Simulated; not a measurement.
# MgAs2C: how the settings move a single-point run

How sensitive is a single-point run of MgAs2C to its settings? A reference run comes first, then six runs with altered input. The cell is built on a prototype (ordering on zincblende) and needn't be the phase found in nature.

Program: an electronic-structure code. Level of theory: reference: DFT, PBE, plane waves, PAW. These are calculated values, not measurements.

## Step 1: The structure to begin with

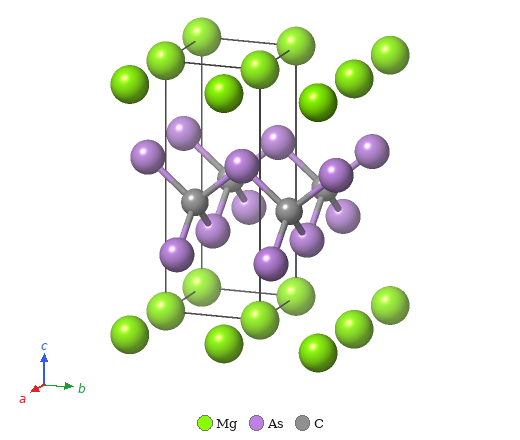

The starting structure, seen slightly off an axis (magnesium green, arsenic purple, carbon grey). 2×2×1 cells are drawn. Atoms on the faces are drawn again on the opposite ones.

Coordinates:

```cif
data_structure
_symmetry_space_group_name_H-M 'P 1'
_symmetry_Int_Tables_number 1
_cell_length_a 3.0515
_cell_length_b 3.0515
_cell_length_c 7.8322
_cell_angle_alpha 90.000
_cell_angle_beta 90.000
_cell_angle_gamma 90.000
_cell_volume 72.93
loop_
_atom_site_label
_atom_site_type_symbol
_atom_site_fract_x
_atom_site_fract_y
_atom_site_fract_z
_atom_site_occupancy
Mg1 Mg 0.00000 0.00000 0.00000 1
As1 As 0.00000 0.50000 0.33775 1
C1 C 0.50000 0.50000 0.50000 1
As2 As 0.50000 0.00000 0.66225 1
```

## Step 2: Reference

Contents of input.yaml:

```yaml
crystal:
  lattice:
    - [3.0514594815, 0.0, 0.0]
    - [0.0, 3.0514594815, 0.0]
    - [0.0, 0.0, 7.8321633408]
  atoms:
    - { symbol: Mg, position: [0.0, 0.0, 0.0] }
    - { symbol: As, position: [0.0, 0.5, 0.337746664] }
    - { symbol: C, position: [0.5, 0.5, 0.5] }
    - { symbol: As, position: [0.5, 0.0, 0.662253336] }
kpoints:
  mp_grid: { grid: [6, 6, 2] }
hamiltonian:
  xc: pbe
scf:
  occupations: { method: fermi_dirac, width: 0.02 }
  n_extra_bands: 5
output:
  forces: true
  stress: true
  eigenvalues: true
```

On the command line:

```bash
$ dft run input.yaml --threads 4 --pin off --max-ram 3686MiB --backend cpu --events-out ev --progress --plain --runs-dir out
```

The main lines of its log:

```text
[...]
Basis set: ecut = 420 eV, 1419 PW (Γ), exchange–correlation on 48×48×108 points (8 copies of the dense FFT grid, shifted against one another)
[...]
k-points: 20 of 72
[...]
SCF iter   1: F=—  HF=-11884.887678 eV  |F-HF|=—  |Δ(HF+E_count)|=         —  Δρ=5.94e-3  dr2=2.09e-1  ethr=1.77e-3  ⟨swp⟩=6.1  Hψ=2226  notcnv=0
preconditioner: auto → Resta (q_TF=auto, 2.508 Å⁻¹)  ε∞=4.3  [insulator: Δε(μ)=0.047 eV  Ē_g=9.598 eV  σ=0.020 eV  W_gap=0.52  n_scr=18 (ndim 8)  ℏωp=17.4 eV  f_vac=0.000  D(μ)=2.59/eV (n_scr^D=18)  ε∞_Penn≈4.3]
SCF iter   2: F=—  HF=-11884.853471 eV  |F-HF|=—  |Δ(HF+E_count)|=   3.42e-2  Δρ=2.29e-3  dr2=7.29e-3  ethr=4.74e-4  ⟨swp⟩=2.2  Hψ=777  notcnv=0  defer=13
[...]
SCF iter   6: F=—  HF=-11884.852322 eV  |F-HF|=—  |Δ(HF+E_count)|=   3.91e-6  Δρ=4.85e-5  dr2=1.39e-6  ethr=7.00e-8  ⟨swp⟩=2.2  Hψ=870  notcnv=0  defer=14
SCF iter   7: F=-11884.852323 eV  HF=-11884.852323 eV  |F-HF|=6.76e-9  |Δ(HF+E_count)|=   5.46e-7  Δρ=7.92e-6  dr2=6.17e-8  ethr=2.27e-10  ⟨swp⟩=6.8  Hψ=2467  notcnv=0
[...]
SCF converged after 7 iterations
Free energy (F): -11884.852323 eV
[...]
E sigma→0 (E₀):  -11884.849728 eV
[...]
Fermi energy:    9.464543 eV
[...]
  P = ⅓ Tr σ = 2.4527 GPa (24.527 kbar)
[...]
```

Run time: 1.7 s. Hardware: 4 threads of Arm Neoverse N1, shared host; peak memory 0.34 GiB.

## Step 3: Variant: ecutwfc 600

input.yaml, as its differences from that of step 2:

```diff
@@ -21 +21,3 @@
   eigenvalues: true
+basis:
+  ecutwfc: 600
```

On the command line:

```bash
$ dft run input.yaml --threads 4 --pin off --max-ram 3686MiB --backend cpu --events-out ev --progress --plain --runs-dir out
```

Standard output, cut to the lines that bear on the results:

```text
Warning: RAYON_NUM_THREADS=4 ignored (pool sized by the plan → 4); use --threads N
scf.n_extra_bands = 5 over 22 filled bands (N_el = 44.0): the run solves 27 bands
[...]
Pseudopotentials: kind: paw
Pseudopotential: Mg, paw, valence charge 10, recommended cutoff 420 eV (normal), Mg.paw
Pseudopotential: As, paw, valence charge 15, recommended cutoff 420 eV (normal), As.paw
Pseudopotential: C, paw, valence charge 4, recommended cutoff 420 eV (normal), C.paw
Functional definition: PBE
[...]
Crystal: 4 atoms, lattice volume = 72.928 Å³
Basis set: ecut = 600 eV, 2399 PW (Γ), exchange–correlation on 50×50×128 points (8 copies of the dense FFT grid, shifted against one another)
Bands: 27, of which v1, the nominal top of the filled ones, is band 22 counted from 1 (21 counted from 0)
Symmetry: 8 space group operations
Space group: P-4m2 (ITA 115), of the structure as read, at distance tolerance 4.2e-5 Å
k-points: 20 of 72
[...]
SCF iter   1: F=—  HF=-11884.892222 eV  |F-HF|=—  |Δ(HF+E_count)|=         —  Δρ=5.94e-3  dr2=2.08e-1  ethr=1.77e-3  ⟨swp⟩=6.2  Hψ=2242  notcnv=0
[...]
SCF iter   7: F=-11884.856938 eV  HF=-11884.856938 eV  |F-HF|=2.26e-8  |Δ(HF+E_count)|=   5.13e-7  Δρ=8.20e-6  dr2=8.15e-8  ethr=2.27e-10  ⟨swp⟩=6.6  Hψ=2455  notcnv=0
[...]
SCF converged after 7 iterations
Free energy (F): -11884.856938 eV
[...]
E sigma→0 (E₀):  -11884.854343 eV
Entropy (-TS):   -0.005191 eV (-1.298 meV/atom)
Fermi energy:    9.464253 eV
[...]
--- Forces (eV/Å), atoms counted from 1 ---
  atom   1  Mg     0.00000000     0.00000000     0.00000000
  atom   2  As     0.00000000     0.00000000    -0.25756294
  atom   3  C      0.00000000     0.00000000     0.00000000
  atom   4  As    -0.00000000     0.00000000     0.25756294
[...]
--- Stress (GPa, compression-positive) ---
        1.704657       0.000000       0.000000
        0.000000       1.704657       0.000000
        0.000000       0.000000       3.928651
  P = ⅓ Tr σ = 2.4460 GPa (24.460 kbar)
--- Band table (eV; the first three rows and the last of 20) ---
  k-point 0: bands = ["-66.9988", "-33.7748", "-33.7312", "-33.7312", "-27.1852", "-27.1833", "-27.1396", "-27.1396", "-27.1370", "-27.1348", "-27.0956", "-27.0953", "-27.0849", "-27.0849", "-7.6083", "-3.7423", "1.0792", "5.6170", "5.6456", "5.6456", "6.3641", "11.1842", "11.5775", [...]
[...]
```

Wall time 2.7 s (4 threads of Arm Neoverse N1, shared host); peak memory 0.39 GiB.

Changing the cutoff moves the energy by -1.2 meV/atom. More plane waves (600 against 420 eV) lower the energy, so the reference carries about that much basis error. Cost: 2.7 s against 1.7 s.

## Step 4: The same system, input altered

input.yaml, as its differences from that of step 2:

```diff
@@ -16,3 +16,3 @@
   occupations: { method: fermi_dirac, width: 0.02 }
-  n_extra_bands: 5
+  n_extra_bands: 0
 output:
```

On the command line:

```bash
$ dft run input.yaml --threads 4 --pin off --max-ram 3686MiB --backend cpu --events-out ev --progress --plain --runs-dir out
```

Standard output:

```text
Error: inconsistent input (scf.n_extra_bands, scf.occupations.method): n_bands = 22 leaves no empty band above the 22 bands per channel that the deck's 44 electrons occupy, and the occupations search for the Fermi level (a smearing at a finite width, or tetrahedra): a level found among occupied bands alone can fill a metal as an insulator; raise scf.n_extra_bands until at least 23 bands are solved (omitted, it auto-derives to 27) (see scf.n_extra_bands in the input reference)
```

Run time: 0.07 s. Hardware: 4 threads of Arm Neoverse N1, shared host; peak memory 0.075 GiB.

## Step 5: Diagnosis

Nothing was computed: the input was turned down at the start. The line that matters: «inconsistent input (scf.n_extra_bands, scf.occupations.method): n_bands = 22 leaves no empty band above the 22 bands per channel that the deck's 44 electrons occupy ...»

In the input, scf.n_extra_bands is 0. The band count leaves no room above the highest filled state.

The cure: set scf.n_extra_bands to 5.

## Step 6: A run with other settings

input.yaml, as its differences from that of step 2:

```diff
@@ -15,3 +15,3 @@
 scf:
-  occupations: { method: fermi_dirac, width: 0.02 }
+  occupations: { method: fixed }
   n_extra_bands: 5
```

On the command line:

```bash
$ dft run input.yaml --threads 4 --pin off --max-ram 3686MiB --backend cpu --events-out ev --progress --plain --runs-dir out
```

Standard output, cut to the lines that bear on the results:

```text
Warning: RAYON_NUM_THREADS=4 ignored (pool sized by the plan → 4); use --threads N
scf.n_extra_bands = 5 over 22 filled bands (N_el = 44.0): the run solves 27 bands
[...]
[... 5 set-up lines as earlier in the session ...]
[...]
Crystal: 4 atoms, lattice volume = 72.928 Å³
Basis set: ecut = 420 eV, 1419 PW (Γ), exchange–correlation on 48×48×108 points (8 copies of the dense FFT grid, shifted against one another)
Bands: 27, of which v1, the nominal top of the filled ones, is band 22 counted from 1 (21 counted from 0)
[... 2 set-up lines as earlier in the session ...]
k-points: 20 of 72
[...]
SCF iter   1: F=—  HF=-11884.638592 eV  |F-HF|=—  |Δ(HF+E_count)|=         —  Δρ=3.75e-3  dr2=1.73e-2  ethr=1.77e-3  ⟨swp⟩=4.8  Hψ=1956  notcnv=0  defer=54
[...]
SCF iter   7: F=-11884.634789 eV  HF=-11884.634789 eV  |F-HF|=9.17e-9  |Δ(HF+E_count)|=   1.68e-7  Δρ=5.98e-6  dr2=3.02e-8  ethr=2.06e-10  ⟨swp⟩=5.0  Hψ=2066  notcnv=0
[...]
SCF converged after 7 iterations
Free energy (F): -11884.634789 eV
[...]
E sigma→0 (E₀):  -11884.634789 eV
Fermi energy:    11.286224 eV
[...]
--- Forces (eV/Å), atoms counted from 1 ---
  atom   1  Mg     0.00000000     0.00000000     0.00000000
  atom   2  As     0.00000000     0.00000000    -0.27894914
  atom   3  C     -0.00000000     0.00000000     0.00000000
  atom   4  As    -0.00000000     0.00000000     0.27894914
[...]
--- Stress (GPa, compression-positive) ---
        2.073509       0.000000      -0.000000
        0.000000       2.073509       0.000000
       -0.000000       0.000000       3.540886
  P = ⅓ Tr σ = 2.5626 GPa (25.626 kbar)
--- Band table (eV; the first three rows and the last of 20) ---
[... band rows left out ...]
[...]
```

Wall time 2.2 s (4 threads of Arm Neoverse N1, shared host); peak memory 0.35 GiB.

## Step 7: Checking the result

The program finished normally, with warnings (band overlap at count, metallic iterate). That alone doesn't make the input a sound one.

Look at the input: scf.occupations.method is fixed; scf.occupations.width is missing. What could go wrong: fixed occupations where they can't hold. The run converged, but that does not make its result sound.

To undo it: set scf.occupations.method to fermi_dirac and scf.occupations.width to 0.02.

Changing the smearing moves the energy by +53.7 meV/atom (σ→0 values), and the largest force goes from 0.26 to 0.28 eV/Å.

## Step 8: Variant: preconditioner kerker

input.yaml, as its differences from that of step 2:

```diff
@@ -17,2 +17,3 @@
   n_extra_bands: 5
+  mixing: { preconditioner: kerker }
 output:
```

On the command line:

```bash
$ dft run input.yaml --threads 4 --pin off --max-ram 3686MiB --backend cpu --events-out ev --progress --plain --runs-dir out
```

Standard output, cut to the lines that bear on the results:

```text
Warning: RAYON_NUM_THREADS=4 ignored (pool sized by the plan → 4); use --threads N
scf.n_extra_bands = 5 over 22 filled bands (N_el = 44.0): the run solves 27 bands
[...]
[... 5 set-up lines as earlier in the session ...]
[...]
Crystal: 4 atoms, lattice volume = 72.928 Å³
Basis set: ecut = 420 eV, 1419 PW (Γ), exchange–correlation on 48×48×108 points (8 copies of the dense FFT grid, shifted against one another)
Bands: 27, of which v1, the nominal top of the filled ones, is band 22 counted from 1 (21 counted from 0)
[... 2 set-up lines as earlier in the session ...]
k-points: 20 of 72
[...]
SCF iter   1: F=—  HF=-11884.887678 eV  |F-HF|=—  |Δ(HF+E_count)|=         —  Δρ=5.94e-3  dr2=2.09e-1  ethr=1.77e-3  ⟨swp⟩=6.1  Hψ=2226  notcnv=0
[...]
SCF iter   8: F=-11884.852323 eV  HF=-11884.852323 eV  |F-HF|=8.86e-9  |Δ(HF+E_count)|=   9.07e-8  Δρ=9.76e-6  dr2=9.38e-8  ethr=2.27e-10  ⟨swp⟩=6.3  Hψ=2555  notcnv=0
[...]
SCF converged after 8 iterations
Free energy (F): -11884.852323 eV
[...]
E sigma→0 (E₀):  -11884.849728 eV
Entropy (-TS):   -0.005190 eV (-1.297 meV/atom)
Fermi energy:    9.464551 eV
[...]
--- Forces (eV/Å), atoms counted from 1 ---
  atom   1  Mg    -0.00000000     0.00000000     0.00000000
  atom   2  As     0.00000000     0.00000000    -0.25836510
  atom   3  C     -0.00000000     0.00000000     0.00000000
  atom   4  As     0.00000000     0.00000000     0.25836510
[...]
--- Stress (GPa, compression-positive) ---
        1.711146       0.000000      -0.000000
        0.000000       1.711146       0.000000
       -0.000000       0.000000       3.935140
  P = ⅓ Tr σ = 2.4525 GPa (24.525 kbar)
--- Band table (eV; the first three rows and the last of 20) ---
[... band rows left out ...]
[...]
```

It took 1.8 s on 4 threads of Arm Neoverse N1, shared host; peak memory 0.34 GiB.

The changed mixing doesn't alter the result here (within 0.5 meV/atom). Cost: 8 SCF cycles against 7.

## Step 9: Variant: mp_grid.shift [0.5, 0.5, 0.5]

input.yaml, as its differences from that of step 2:

```diff
@@ -11,3 +11,3 @@
 kpoints:
-  mp_grid: { grid: [6, 6, 2] }
+  mp_grid: { grid: [6, 6, 2], shift: [0.5, 0.5, 0.5] }
 hamiltonian:
```

On the command line:

```bash
$ dft run input.yaml --threads 4 --pin off --max-ram 3686MiB --backend cpu --events-out ev --progress --plain --runs-dir out
```

Standard output, cut to the lines that bear on the results:

```text
Warning: RAYON_NUM_THREADS=4 ignored (pool sized by the plan → 4); use --threads N
scf.n_extra_bands = 5 over 22 filled bands (N_el = 44.0): the run solves 27 bands
[...]
[... 5 set-up lines as earlier in the session ...]
[...]
Crystal: 4 atoms, lattice volume = 72.928 Å³
Basis set: ecut = 420 eV, 1419 PW (Γ), exchange–correlation on 48×48×108 points (8 copies of the dense FFT grid, shifted against one another)
Bands: 27, of which v1, the nominal top of the filled ones, is band 22 counted from 1 (21 counted from 0)
[... 2 set-up lines as earlier in the session ...]
[...]
SCF iter   1: F=—  HF=-11885.049524 eV  |F-HF|=—  |Δ(HF+E_count)|=         —  Δρ=3.46e-3  dr2=2.50e-2  ethr=1.77e-3  ⟨swp⟩=6.2  Hψ=686  notcnv=0
[...]
SCF iter   6: F=-11885.046145 eV  HF=-11885.046145 eV  |F-HF|=6.97e-8  |Δ(HF+E_count)|=   1.97e-7  Δρ=1.18e-5  dr2=8.18e-8  ethr=2.27e-10  ⟨swp⟩=8.2  Hψ=775  notcnv=0
[...]
SCF converged after 6 iterations
Free energy (F): -11885.046145 eV
[...]
E sigma→0 (E₀):  -11885.043061 eV
Entropy (-TS):   -0.006167 eV (-1.542 meV/atom)
Fermi energy:    8.988704 eV
[...]
--- Forces (eV/Å), atoms counted from 1 ---
  atom   1  Mg     0.00000000     0.00000000     0.00000000
  atom   2  As     0.00000000     0.00000000    -0.23754109
  atom   3  C     -0.00000000     0.00000000     0.00000000
  atom   4  As     0.00000000     0.00000000     0.23754109
[...]
--- Stress (GPa, compression-positive) ---
        1.821006       0.000000       0.000000
        0.000000       1.821006       0.000000
        0.000000       0.000000       1.462009
  P = ⅓ Tr σ = 1.7013 GPa (17.013 kbar)
--- Band table (eV; the first three rows and the last of 6) ---
[... band rows left out ...]
[...]
```

Run time: 0.87 s. Hardware: 4 threads of Arm Neoverse N1, shared host; peak memory 0.32 GiB.

Changing the k-point mesh moves the energy by -48.5 meV/atom, and the pressure goes from 2.5 to 1.7 GPa and the largest force goes from 0.26 to 0.24 eV/Å. Sampling errors of the energy have no fixed sign. Cost: 6 SCF cycles against 7, 0.87 s against 1.7 s.

## Step 10: Changing settings: xc r2scan

input.yaml, as its differences from that of step 2:

```diff
@@ -13,3 +13,3 @@
 hamiltonian:
-  xc: pbe
+  xc: r2scan
 scf:
```

On the command line:

```bash
$ dft run input.yaml --threads 4 --pin off --max-ram 3686MiB --backend cpu --events-out ev --progress --plain --runs-dir out
```

Standard output, cut to the lines that bear on the results:

```text
Warning: RAYON_NUM_THREADS=4 ignored (pool sized by the plan → 4); use --threads N
scf.n_extra_bands = 5 over 22 filled bands (N_el = 44.0): the run solves 27 bands
[...]
[... 1 set-up line as earlier in the session ...]
Pseudopotential: Mg, paw, valence charge 10, recommended cutoff 500 eV (meta_gga), Mg.paw
Pseudopotential: As, paw, valence charge 15, recommended cutoff 500 eV (meta_gga), As.paw
Pseudopotential: C, paw, valence charge 4, recommended cutoff 500 eV (meta_gga), C.paw
Functional definition: r2SCAN
[...]
Crystal: 4 atoms, lattice volume = 72.928 Å³
Basis set: ecut = 500 eV, 1869 PW (Γ), exchange–correlation on 96×96×240 points (64 copies of the dense FFT grid, shifted against one another)
Bands: 27, of which v1, the nominal top of the filled ones, is band 22 counted from 1 (21 counted from 0)
[... 2 set-up lines as earlier in the session ...]
[...]
SCF iter   9: F=-11905.009947 eV  HF=-11905.009947 eV  |F-HF|=3.38e-9  |Δ(HF+E_count)|=   6.97e-8  Δρ=3.41e-6  dr2=1.38e-8  dr2_τ=7.89e-11  ethr=2.27e-10  ⟨swp⟩=4.9  Hψ=2150  notcnv=0
[...]
SCF converged after 9 iterations
Free energy (F): -11905.009947 eV
[...]
E sigma→0 (E₀):  -11905.008833 eV
Entropy (-TS):   -0.002227 eV (-0.557 meV/atom)
Fermi energy:    9.431873 eV
[...]
--- Forces (eV/Å), atoms counted from 1 ---
  atom   1  Mg    -0.00000000     0.00000000     0.00000000
  atom   2  As     0.00000000     0.00000000     0.00011557
  atom   3  C      0.00000000     0.00000000     0.00000000
  atom   4  As     0.00000000     0.00000000    -0.00011557
[...]
--- Stress (GPa, compression-positive) ---
        0.070212       0.000000       0.000000
        0.000000       0.070212       0.000000
        0.000000       0.000000       1.375859
  P = ⅓ Tr σ = 0.5054 GPa (5.054 kbar)
--- Band table (eV; the first three rows and the last of 20) ---
[... band rows left out ...]
[...]
```

Wall time 4.9 s (4 threads of Arm Neoverse N1, shared host); peak memory 0.47 GiB.

A change of functional puts the total energy on another scale; the pressure goes from 2.5 to 0.5 GPa and the largest force goes from 0.26 to 0.00 eV/Å. At this fixed cell a lower pressure means that this functional prefers a smaller volume than the reference. Cost: 9 SCF cycles against 7, 4.9 s against 1.7 s.

## Step 11: All runs together

```csv
run,ending,energy change,pressure (GPa),gap (eV),force (eV/Å),cycles,time
reference,converged,0,2.5,0.00,0.26,7,1.7 s
1: ecutwfc 600,converged,-1.2 meV/atom,2.4,0.00,0.26,7,2.7 s
2: n_extra_bands 0,refused,-,-,-,-,-,0.07 s
"3: occupations.method fixed, width left out",converged,+53.7 meV/atom (σ→0),2.6,0.00,0.28,7,2.2 s
4: preconditioner kerker,converged,0.0 meV/atom,2.5,0.00,0.26,8,1.8 s
"5: mp_grid.shift [0.5, 0.5, 0.5]",converged,-48.5 meV/atom,1.7,0.00,0.24,6,0.87 s
6: xc r2scan,converged,not comparable,0.5,0.00,0.00,9,4.9 s
```

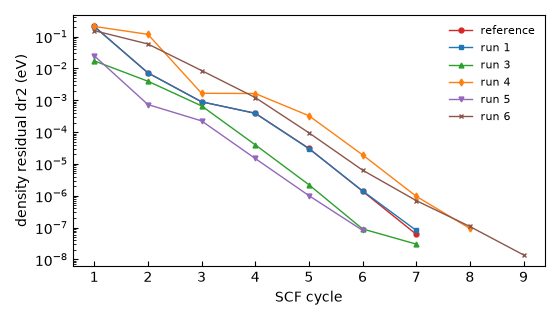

Residual by cycle in the longest SCF loop of each run; runs are numbered as in the table.

Run 3 forced a fixed filling on bands that overlap, as the log warns, so it is not on the ground state. Of the variants the dearest is «xc r2scan» (4.9 s), the cheapest «mp_grid.shift [0.5, 0.5, 0.5]» (0.87 s), on a shared host. 1 of the 6 altered inputs did not end normally.
